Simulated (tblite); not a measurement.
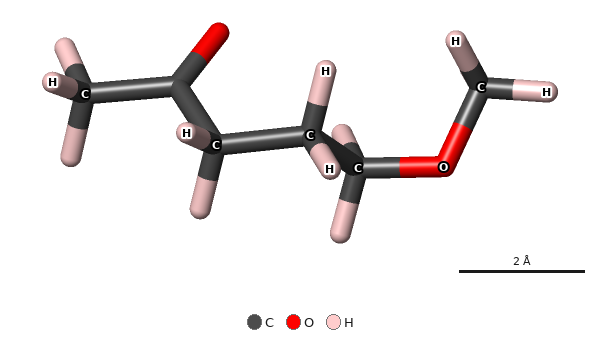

**Figure 1.** The starting structure (stick view, seen at a tilt). Bond lengths as drawn: C–C 1.50 to 1.53 Å, C–H 1.08 to 1.10 Å and C–O 1.24 to 1.42 Å.

## C$_{6}$H$_{12}$O$_{2}$: geometry relaxation

- system: C$_{6}$H$_{12}$O$_{2}$, SMILES COCCCC(C)=O
- method: GFN2-xTB geometry optimisation, gas phase (tblite 0.8.0)

### Input
```
{"job": {"xc": "GFN2-xTB", "basis": "xTB", "kind": "relax"}, "charge": 0, "multiplicity": 1}
C      3.193800     0.451500     0.235900
O      2.577600    -0.792300    -0.080400
C      1.209500    -0.680400    -0.405800
C      0.333500    -0.614300     0.841100
C     -1.160300    -0.658600     0.546000
C     -1.686600     0.631400    -0.073800
C     -3.142100     0.652600    -0.441300
O     -0.962500     1.621900    -0.251900
H      2.734500     0.900300     1.124100
H      4.239900     0.278600     0.450800
H      3.106500     1.135400    -0.616600
H      1.038600     0.181000    -1.065700
H      0.937000    -1.571700    -0.973800
H      0.581800     0.268100     1.437300
H      0.585400    -1.470200     1.487800
H     -1.389800    -1.482300    -0.130800
H     -1.710300    -0.815900     1.474500
H     -3.345300    -0.134200    -1.177800
H     -3.747400     0.487500     0.464000
H     -3.399100     1.622500    -0.860200
```

The first line tells a small driver script what to run in tblite; the rest is the geometry in Å.

Run as:
```bash
OMP_NUM_THREADS=1 python <driver script> task.json out
```

### What the program printed
```
step      E/eV     max force
  0    -736.79303    2.462
  1    -736.80923    3.112
  2    -736.86286    0.236
  3    -736.86833    0.208
  4    -736.88107    0.272
  5    -736.88338    0.192
  6    -736.88613    0.080
  7    -736.88685    0.071
  8    -736.88767    0.060
  9    -736.88837    0.066
 10    -736.88910    0.053
 11    -736.88964    0.047
 12    -736.89009    0.041
 13    -736.89046    0.046
 14    -736.89076    0.046
 15    -736.89095    0.036
 16    -736.89095    0.036
 17    -736.89103    0.033
 18    -736.89119    0.051
 19    -736.89126    0.029
 20    -736.89133    0.047
 21    -736.89150    0.055
 22    -736.89160    0.032
 23    -736.89172    0.029
 24    -736.89182    0.038
 25    -736.89195    0.045
 26    -736.89208    0.032
 27    -736.89223    0.033
 28    -736.89240    0.033
 29    -736.89256    0.038
 30    -736.89272    0.035
 31    -736.89288    0.041
 32    -736.89305    0.043
 33    -736.89323    0.037
 34    -736.89339    0.029
 35    -736.89352    0.025
 36    -736.89364    0.030
 37    -736.89378    0.046
 38    -736.89396    0.048
 39    -736.89416    0.034
 40    -736.89439    0.035
 41    -736.89461    0.037
 42    -736.89482    0.046
 43    -736.89504    0.037
 44    -736.89531    0.037
 45    -736.89562    0.041
 46    -736.89589    0.040
 47    -736.89609    0.035
 48    -736.89623    0.023
 49    -736.89632    0.027
 50    -736.89640    0.022
 51    -736.89647    0.030
 52    -736.89654    0.019
 53    -736.89666    0.025
 54    -736.89671    0.024
 55    -736.89681    0.023
 56    -736.89689    0.025
 57    -736.89700    0.026
 58    -736.89712    0.025
 59    -736.89724    0.021
 60    -736.89734    0.025
 61    -736.89745    0.025
 62    -736.89754    0.028
 63    -736.89764    0.024
 64    -736.89775    0.025
 65    -736.89790    0.035
 66    -736.89809    0.037
 67    -736.89829    0.034
 68    -736.89844    0.030
 69    -736.89852    0.049
 70    -736.89865    0.030
 71    -736.89882    0.029
 72    -736.89899    0.029
 73    -736.89910    0.025
 74    -736.89918    0.019
 75    -736.89926    0.022
 76    -736.89934    0.018
 77    -736.89941    0.016
 78    -736.89948    0.018
 79    -736.89955    0.019
 80    -736.89963    0.021
 81    -736.89971    0.024
 82    -736.89979    0.023
 83    -736.89986    0.021
 84    -736.89993    0.020
 85    -736.89998    0.015
 86    -736.90004    0.020
 87    -736.90010    0.025
 88    -736.90018    0.022
 89    -736.90025    0.019
 90    -736.90029    0.020
 91    -736.90032    0.018
 92    -736.90036    0.021
 93    -736.90044    0.022
 94    -736.90051    0.020
 95    -736.90058    0.021
 96    -736.90066    0.026
 97    -736.90075    0.025
 98    -736.90086    0.021
 99    -736.90096    0.021
100    -736.90105    0.021
101    -736.90113    0.023
102    -736.90121    0.019
103    -736.90128    0.016
104    -736.90136    0.018
105    -736.90144    0.025
106    -736.90151    0.023
107    -736.90160    0.021
108    -736.90170    0.021
109    -736.90186    0.033
110    -736.90205    0.044
111    -736.90224    0.040
112    -736.90244    0.023
113    -736.90255    0.019
114    -736.90261    0.019
115    -736.90267    0.017
116    -736.90273    0.013
117    -736.90277    0.015
118    -736.90280    0.017
119    -736.90283    0.014
120    -736.90287    0.015
121    -736.90293    0.027
122    -736.90303    0.036
123    -736.90319    0.037
124    -736.90340    0.028
125    -736.90363    0.033
126    -736.90385    0.041
127    -736.90388    0.080
128    -736.90423    0.038
129    -736.90439    0.026
130    -736.90459    0.023
131    -736.90465    0.023
132    -736.90477    0.025
133    -736.90485    0.022
134    -736.90492    0.016
135    -736.90496    0.016
136    -736.90499    0.011
137    -736.90501    0.010
138    -736.90503    0.007
139    -736.90504    0.005
140    -736.90505    0.006
141    -736.90506    0.006
142    -736.90506    0.006
143    -736.90507    0.006
144    -736.90507    0.007
145    -736.90507    0.008
146    -736.90508    0.006
147    -736.90508    0.004
```

### Trajectory as extended XYZ (Å, eV, eV/Å), 12 frames, from step=0 to step=147
```
20
Properties=species:S:1:pos:R:3:forces:R:3 step=0 energy=-736.79303
C     3.1938    0.4515    0.2359   -0.5160  -0.2240  -0.0740
O     2.5776   -0.7923   -0.0804    0.3190   0.2700  -0.0290
C     1.2095   -0.6804   -0.4058    0.0000   0.1040  -0.0520
C     0.3335   -0.6143    0.8411    0.0630  -0.2400   0.6620
C    -1.1603   -0.6586    0.5460   -0.1090   0.5290  -0.2480
C    -1.6866    0.6314   -0.0738    1.6450   1.8170  -0.2330
C    -3.1421    0.6526   -0.4413   -0.1530  -0.1910   0.1780
O    -0.9625    1.6219   -0.2519   -1.3900  -1.9900   0.3700
H     2.7345    0.9003    1.1241   -0.0050   0.0710  -0.1110
H     4.2399    0.2786    0.4508    0.1460  -0.2620  -0.0570
H     3.1065    1.1354   -0.6166   -0.0150   0.0610   0.0980
H     1.0386    0.1810   -1.0657   -0.0160   0.1090   0.1500
H     0.9370   -1.5717   -0.9738    0.1820  -0.2110  -0.0230
H     0.5818    0.2681    1.4373   -0.1600   0.1400  -0.2330
H     0.5854   -1.4702    1.4878   -0.0090   0.0490  -0.2680
H    -1.3898   -1.4823   -0.1308   -0.0370  -0.0510   0.0070
H    -1.7103   -0.8159    1.4745   -0.0640  -0.0510   0.0170
H    -3.3453   -0.1342   -1.1778   -0.0530   0.1850   0.2880
H    -3.7474    0.4875    0.4640    0.1730  -0.0750  -0.4130
H    -3.3991    1.6225   -0.8602    0.0000  -0.0430  -0.0300
20
Properties=species:S:1:pos:R:3:forces:R:3 step=13 energy=-736.89046
C     3.1828    0.4510    0.2287   -0.0050  -0.0110   0.0030
O     2.5792   -0.7751   -0.1015    0.0050  -0.0020  -0.0180
C     1.2030   -0.6842   -0.3975    0.0020   0.0020   0.0040
C     0.3281   -0.6248    0.8605    0.0220   0.0080   0.0100
C    -1.1637   -0.6442    0.5378    0.0200  -0.0060   0.0110
C    -1.6599    0.6507   -0.0738    0.0390   0.0250  -0.0020
C    -3.1245    0.6496   -0.4346   -0.0080  -0.0010  -0.0040
O    -0.9544    1.6108   -0.2448    0.0230   0.0260   0.0010
H     2.7350    0.9033    1.1193    0.0180   0.0060   0.0090
H     4.2298    0.2300    0.4271    0.0060   0.0130  -0.0080
H     3.1082    1.1633   -0.6025   -0.0060  -0.0030   0.0130
H     1.0069    0.1930   -1.0280   -0.0110  -0.0130  -0.0110
H     0.9764   -1.5915   -0.9666   -0.0350   0.0020   0.0080
H     0.5534    0.2909    1.4092   -0.0100   0.0160   0.0030
H     0.5845   -1.4747    1.4964   -0.0210  -0.0040  -0.0110
H    -1.4007   -1.4656   -0.1416    0.0030  -0.0110  -0.0020
H    -1.7320   -0.8061    1.4568   -0.0210  -0.0240   0.0050
H    -3.3305   -0.1391   -1.1532   -0.0050  -0.0260  -0.0150
H    -3.7248    0.4644    0.4524   -0.0100  -0.0200   0.0210
H    -3.4019    1.6090   -0.8609   -0.0060   0.0220  -0.0170
20
Properties=species:S:1:pos:R:3:forces:R:3 step=26 energy=-736.89208
C     3.1815    0.4476    0.2269    0.0040   0.0030  -0.0010
O     2.5764   -0.7758   -0.1108   -0.0110   0.0010  -0.0030
C     1.1979   -0.6820   -0.3940   -0.0050  -0.0060  -0.0010
C     0.3292   -0.6165    0.8686    0.0050  -0.0080  -0.0180
C    -1.1609   -0.6407    0.5384    0.0090  -0.0040   0.0030
C    -1.6557    0.6554   -0.0730    0.0200   0.0240   0.0020
C    -3.1199    0.6484   -0.4381   -0.0060  -0.0060  -0.0010
O    -0.9504    1.6167   -0.2399   -0.0120  -0.0050   0.0030
H     2.7471    0.8901    1.1288   -0.0010  -0.0070   0.0130
H     4.2321    0.2304    0.4083    0.0160  -0.0120  -0.0090
H     3.0949    1.1696   -0.5938   -0.0160   0.0090  -0.0060
H     0.9994    0.1890   -1.0336   -0.0080  -0.0160   0.0260
H     0.9572   -1.5937   -0.9514    0.0150   0.0130  -0.0040
H     0.5523    0.2996    1.4185   -0.0070  -0.0180  -0.0110
H     0.5811   -1.4718    1.4989    0.0040   0.0280   0.0160
H    -1.3858   -1.4599   -0.1488   -0.0030   0.0070   0.0020
H    -1.7377   -0.8156    1.4503   -0.0040   0.0030  -0.0050
H    -3.3211   -0.1431   -1.1558    0.0040  -0.0080  -0.0100
H    -3.7182    0.4569    0.4496   -0.0100   0.0000   0.0030
H    -3.4044    1.6059   -0.8657    0.0050   0.0020   0.0000
20
Properties=species:S:1:pos:R:3:forces:R:3 step=40 energy=-736.89439
C     3.1809    0.4379    0.2230    0.0090   0.0110   0.0000
O     2.5728   -0.7807   -0.1272    0.0100   0.0030   0.0290
C     1.1907   -0.6871   -0.3847    0.0110   0.0010  -0.0200
C     0.3296   -0.6049    0.8804    0.0020   0.0050   0.0010
C    -1.1577   -0.6354    0.5408   -0.0050   0.0030  -0.0040
C    -1.6542    0.6640   -0.0628   -0.0020   0.0050  -0.0040
C    -3.1134    0.6426   -0.4502    0.0140   0.0020   0.0010
O    -0.9548    1.6325   -0.2106   -0.0280  -0.0030   0.0030
H     2.7975    0.8348    1.1692    0.0070  -0.0090  -0.0080
H     4.2447    0.2321    0.3282   -0.0050  -0.0150  -0.0010
H     3.0329    1.1911   -0.5605   -0.0190   0.0040   0.0090
H     0.9820    0.1819   -1.0221    0.0010   0.0130  -0.0330
H     0.9435   -1.5992   -0.9361    0.0000  -0.0220  -0.0120
H     0.5510    0.3244    1.4063   -0.0100   0.0060   0.0270
H     0.5802   -1.4429    1.5326    0.0180  -0.0060   0.0000
H    -1.3697   -1.4450   -0.1615   -0.0110  -0.0120   0.0160
H    -1.7455   -0.8249    1.4424    0.0110   0.0020   0.0030
H    -3.2919   -0.1505   -1.1734   -0.0050   0.0220   0.0090
H    -3.7227    0.4412    0.4289    0.0020   0.0070  -0.0260
H    -3.4012    1.5989   -0.8794   -0.0010  -0.0160   0.0060
20
Properties=species:S:1:pos:R:3:forces:R:3 step=53 energy=-736.89666
C     3.1828    0.4290    0.2275   -0.0040  -0.0080  -0.0060
O     2.5712   -0.7856   -0.1303   -0.0050  -0.0010  -0.0100
C     1.1895   -0.6909   -0.3874   -0.0070   0.0010   0.0070
C     0.3314   -0.5897    0.8796   -0.0020  -0.0010   0.0000
C    -1.1585   -0.6317    0.5491    0.0060   0.0060   0.0030
C    -1.6622    0.6677   -0.0497   -0.0020  -0.0110   0.0030
C    -3.1113    0.6377   -0.4693    0.0000  -0.0040   0.0000
O    -0.9745    1.6486   -0.1651    0.0120   0.0210  -0.0070
H     2.8709    0.7732    1.2193   -0.0050  -0.0060   0.0030
H     4.2545    0.2387    0.2361    0.0090   0.0040   0.0100
H     2.9568    1.2126   -0.5050    0.0000   0.0140   0.0030
H     0.9830    0.1691   -1.0400   -0.0030  -0.0080  -0.0020
H     0.9401   -1.6123   -0.9240    0.0000   0.0070  -0.0020
H     0.5456    0.3499    1.3918    0.0160  -0.0110  -0.0030
H     0.5938   -1.4158    1.5429   -0.0070   0.0050  -0.0030
H    -1.3750   -1.4465   -0.1455   -0.0040   0.0010   0.0140
H    -1.7374   -0.8164    1.4578    0.0070   0.0000   0.0000
H    -3.2716   -0.1491   -1.2022    0.0010  -0.0050  -0.0100
H    -3.7384    0.4266    0.3938   -0.0080  -0.0040   0.0030
H    -3.3959    1.5956   -0.8960   -0.0030   0.0010  -0.0020
20
Properties=species:S:1:pos:R:3:forces:R:3 step=66 energy=-736.89809
C     3.1759    0.4219    0.2328    0.0030   0.0010   0.0010
O     2.5705   -0.7836   -0.1646   -0.0150  -0.0020   0.0100
C     1.1844   -0.6952   -0.3996   -0.0160   0.0070   0.0010
C     0.3413   -0.5835    0.8764   -0.0090   0.0040   0.0150
C    -1.1537   -0.6145    0.5685   -0.0140   0.0090  -0.0180
C    -1.6636    0.6770   -0.0436    0.0080   0.0320  -0.0130
C    -3.1076    0.6301   -0.4850    0.0080  -0.0100   0.0030
O    -0.9854    1.6656   -0.1557   -0.0070  -0.0320   0.0060
H     2.8918    0.7107    1.2506   -0.0030  -0.0040  -0.0030
H     4.2501    0.2478    0.1995    0.0030   0.0030   0.0050
H     2.9171    1.2391   -0.4508   -0.0070  -0.0060   0.0000
H     0.9660    0.1588   -1.0564   -0.0030   0.0010  -0.0060
H     0.9325   -1.6221   -0.9247   -0.0070   0.0110  -0.0070
H     0.5724    0.3526    1.3855    0.0080   0.0260  -0.0020
H     0.5986   -1.4102    1.5400    0.0230  -0.0200   0.0050
H    -1.3857   -1.4400   -0.1076   -0.0200  -0.0100   0.0080
H    -1.7180   -0.7794    1.4908    0.0090   0.0050  -0.0170
H    -3.2434   -0.1507   -1.2301    0.0100   0.0100   0.0020
H    -3.7470    0.3978    0.3643    0.0140   0.0030  -0.0080
H    -3.4013    1.5884   -0.9072    0.0160  -0.0280   0.0190
20
Properties=species:S:1:pos:R:3:forces:R:3 step=80 energy=-736.89963
C     3.1602    0.4094    0.2404   -0.0050  -0.0050  -0.0070
O     2.5565   -0.7835   -0.1985    0.0070   0.0000   0.0060
C     1.1678   -0.6913   -0.4156    0.0110   0.0060   0.0150
C     0.3487   -0.5735    0.8751    0.0010   0.0030   0.0010
C    -1.1506   -0.5996    0.5919    0.0070  -0.0010   0.0040
C    -1.6550    0.6835   -0.0407   -0.0030  -0.0200   0.0050
C    -3.0894    0.6167   -0.5040    0.0030  -0.0010   0.0020
O    -0.9825    1.6759   -0.1472    0.0110   0.0050  -0.0040
H     2.9105    0.6403    1.2818   -0.0080  -0.0120  -0.0040
H     4.2351    0.2561    0.1609    0.0010  -0.0030  -0.0070
H     2.8630    1.2560   -0.3890    0.0050   0.0040  -0.0070
H     0.9446    0.1634   -1.0709   -0.0070  -0.0030   0.0100
H     0.9050   -1.6173   -0.9375    0.0020   0.0180   0.0060
H     0.5923    0.3668    1.3723   -0.0100   0.0010  -0.0010
H     0.6201   -1.3971    1.5383   -0.0030   0.0010  -0.0110
H    -1.4068   -1.4409   -0.0556    0.0010   0.0030   0.0100
H    -1.7006   -0.7300    1.5281    0.0070  -0.0030  -0.0020
H    -3.1943   -0.1509   -1.2674   -0.0010   0.0100  -0.0080
H    -3.7330    0.3504    0.3314   -0.0120   0.0030  -0.0090
H    -3.3967    1.5763   -0.9105   -0.0070  -0.0030   0.0020
20
Properties=species:S:1:pos:R:3:forces:R:3 step=93 energy=-736.90044
C     3.1551    0.4001    0.2377    0.0090   0.0000   0.0060
O     2.5483   -0.7825   -0.2224   -0.0020  -0.0120   0.0010
C     1.1577   -0.6808   -0.4191   -0.0040   0.0040  -0.0060
C     0.3534   -0.5662    0.8806    0.0030   0.0010   0.0030
C    -1.1487   -0.5948    0.6134    0.0010   0.0030   0.0010
C    -1.6522    0.6787   -0.0388    0.0100   0.0200   0.0010
C    -3.0812    0.6086   -0.5178    0.0010  -0.0020  -0.0030
O    -0.9779    1.6696   -0.1540   -0.0090  -0.0110   0.0040
H     2.9186    0.5972    1.2888    0.0040   0.0150   0.0080
H     4.2299    0.2555    0.1388   -0.0070  -0.0080  -0.0120
H     2.8434    1.2622   -0.3633    0.0110   0.0020  -0.0010
H     0.9313    0.1803   -1.0642   -0.0060   0.0060  -0.0050
H     0.8810   -1.6000   -0.9448    0.0050   0.0000  -0.0010
H     0.5979    0.3746    1.3757    0.0020   0.0040   0.0040
H     0.6343   -1.3898    1.5393   -0.0070  -0.0080   0.0050
H    -1.4152   -1.4480   -0.0132   -0.0030  -0.0040  -0.0020
H    -1.6867   -0.7042    1.5589   -0.0080   0.0010   0.0030
H    -3.1644   -0.1372   -1.3051   -0.0020  -0.0030  -0.0100
H    -3.7366    0.3124    0.2976    0.0020  -0.0080   0.0030
H    -3.3931    1.5749   -0.9048   -0.0020  -0.0010   0.0020
20
Properties=species:S:1:pos:R:3:forces:R:3 step=106 energy=-736.90151
C     3.1670    0.3937    0.2280   -0.0050  -0.0110   0.0010
O     2.5347   -0.7773   -0.2282    0.0050  -0.0020  -0.0020
C     1.1437   -0.6608   -0.4135    0.0060  -0.0060   0.0040
C     0.3490   -0.5624    0.8936   -0.0020  -0.0010  -0.0030
C    -1.1547   -0.5902    0.6332   -0.0010   0.0080   0.0010
C    -1.6544    0.6742   -0.0395   -0.0010   0.0010   0.0050
C    -3.0777    0.5972   -0.5339    0.0060  -0.0100   0.0060
O    -0.9800    1.6640   -0.1598    0.0040   0.0230   0.0020
H     2.9468    0.5956    1.2820   -0.0100   0.0030  -0.0020
H     4.2366    0.2234    0.1173    0.0070   0.0130  -0.0060
H     2.8689    1.2635   -0.3690    0.0050  -0.0130   0.0000
H     0.9159    0.2106   -1.0444    0.0180  -0.0060   0.0030
H     0.8593   -1.5716   -0.9494   -0.0080   0.0030  -0.0090
H     0.5979    0.3725    1.3982   -0.0050  -0.0060   0.0030
H     0.6319   -1.3953    1.5400    0.0010   0.0070   0.0010
H    -1.4275   -1.4546    0.0242    0.0000   0.0110  -0.0030
H    -1.6889   -0.6796    1.5832   -0.0060   0.0030   0.0010
H    -3.1352   -0.1138   -1.3554    0.0020   0.0010  -0.0090
H    -3.7333    0.2486    0.2599   -0.0130  -0.0030   0.0000
H    -3.4054    1.5730   -0.8832   -0.0010  -0.0150   0.0070
20
Properties=species:S:1:pos:R:3:forces:R:3 step=120 energy=-736.90287
C     3.1766    0.3746    0.2168    0.0050  -0.0020   0.0010
O     2.5247   -0.7883   -0.2313   -0.0050   0.0000   0.0010
C     1.1349   -0.6455   -0.4074   -0.0060  -0.0020  -0.0030
C     0.3474   -0.5522    0.9049    0.0090   0.0020   0.0010
C    -1.1585   -0.5694    0.6554    0.0150  -0.0030   0.0020
C    -1.6617    0.6860   -0.0301   -0.0020  -0.0090   0.0110
C    -3.0730    0.5764   -0.5523   -0.0040   0.0000  -0.0040
O    -1.0022    1.6868   -0.1421   -0.0060  -0.0010   0.0050
H     2.9756    0.5758    1.2747   -0.0030   0.0030   0.0030
H     4.2429    0.1988    0.0848    0.0070  -0.0030   0.0070
H     2.8748    1.2478   -0.3729    0.0030   0.0030  -0.0030
H     0.9236    0.2402   -1.0233   -0.0090  -0.0030  -0.0060
H     0.8302   -1.5411   -0.9571   -0.0070  -0.0080  -0.0040
H     0.6075    0.3748    1.4180   -0.0090   0.0050  -0.0030
H     0.6281   -1.3933    1.5417    0.0000   0.0060   0.0010
H    -1.4429   -1.4400    0.0609    0.0030  -0.0010  -0.0010
H    -1.6866   -0.6407    1.6108    0.0060  -0.0010  -0.0020
H    -3.0807   -0.0882   -1.4146    0.0050   0.0090   0.0000
H    -3.7299    0.1540    0.2042    0.0080   0.0080  -0.0070
H    -3.4360    1.5540   -0.8577   -0.0090  -0.0020   0.0010
20
Properties=species:S:1:pos:R:3:forces:R:3 step=133 energy=-736.90485
C     3.1909    0.3388    0.1969   -0.0020   0.0010   0.0020
O     2.5043   -0.8035   -0.2528   -0.0050   0.0040  -0.0020
C     1.1158   -0.6282   -0.4069   -0.0060   0.0010  -0.0020
C     0.3497   -0.5133    0.9163   -0.0020   0.0070  -0.0010
C    -1.1585   -0.5511    0.6848   -0.0010  -0.0080   0.0090
C    -1.6856    0.7013    0.0111    0.0020  -0.0100   0.0190
C    -3.0642    0.5485   -0.5829    0.0170   0.0000   0.0060
O    -1.0666    1.7327   -0.0352    0.0010   0.0080  -0.0110
H     2.9812    0.5542    1.2501    0.0000   0.0060   0.0040
H     4.2518    0.1236    0.0821    0.0020  -0.0060   0.0030
H     2.9306    1.2186   -0.4029   -0.0060  -0.0010  -0.0030
H     0.9109    0.2592   -1.0234    0.0090   0.0020  -0.0040
H     0.7820   -1.5184   -0.9491    0.0040  -0.0070   0.0030
H     0.6026    0.4287    1.4046    0.0060   0.0080   0.0000
H     0.6484   -1.3359    1.5690   -0.0010  -0.0010  -0.0140
H    -1.4397   -1.4271    0.0975   -0.0060   0.0010  -0.0060
H    -1.6716   -0.6234    1.6482   -0.0070  -0.0040   0.0030
H    -2.9829   -0.0154   -1.5104    0.0080  -0.0050  -0.0120
H    -3.7147   -0.0020    0.0912   -0.0110   0.0050   0.0040
H    -3.4897    1.5234   -0.8049   -0.0010   0.0000   0.0040
20
Properties=species:S:1:pos:R:3:forces:R:3 step=147 energy=-736.90508
C     3.1898    0.3413    0.1978   -0.0010   0.0000  -0.0010
O     2.5053   -0.8037   -0.2480    0.0000   0.0010   0.0010
C     1.1172   -0.6296   -0.4085    0.0000   0.0000   0.0000
C     0.3490   -0.5136    0.9134    0.0010  -0.0020   0.0000
C    -1.1591   -0.5539    0.6830    0.0020   0.0000   0.0010
C    -1.6859    0.7009    0.0143    0.0010  -0.0020   0.0000
C    -3.0653    0.5508   -0.5776    0.0010  -0.0010  -0.0010
O    -1.0648    1.7309   -0.0357    0.0020   0.0010   0.0030
H     2.9686    0.5702    1.2459   -0.0020   0.0000  -0.0010
H     4.2513    0.1205    0.0988    0.0010   0.0000   0.0000
H     2.9394    1.2148   -0.4155   -0.0010   0.0000  -0.0010
H     0.9150    0.2560   -1.0285    0.0010   0.0010   0.0010
H     0.7866   -1.5221   -0.9491    0.0000  -0.0010   0.0020
H     0.6017    0.4288    1.4015   -0.0010   0.0000  -0.0020
H     0.6493   -1.3364    1.5647    0.0010  -0.0020   0.0000
H    -1.4392   -1.4261    0.0892    0.0000   0.0020   0.0030
H    -1.6731   -0.6337    1.6455    0.0000   0.0000  -0.0010
H    -2.9847   -0.0166   -1.5035   -0.0020   0.0010  -0.0030
H    -3.7187    0.0055    0.0981   -0.0010   0.0030   0.0000
H    -3.4872    1.5266   -0.8026   -0.0020  -0.0010   0.0000
```

### Summary

```tsv
quantity	value
outcome	converged
total energy	−736.9051 eV
hardware	1 CPU thread, shared host
wall time	0.78 s
peak memory	0.19 GiB
```

Hardware used: one thread of Intel Xeon Platinum 8488C. The machine was shared with other jobs.
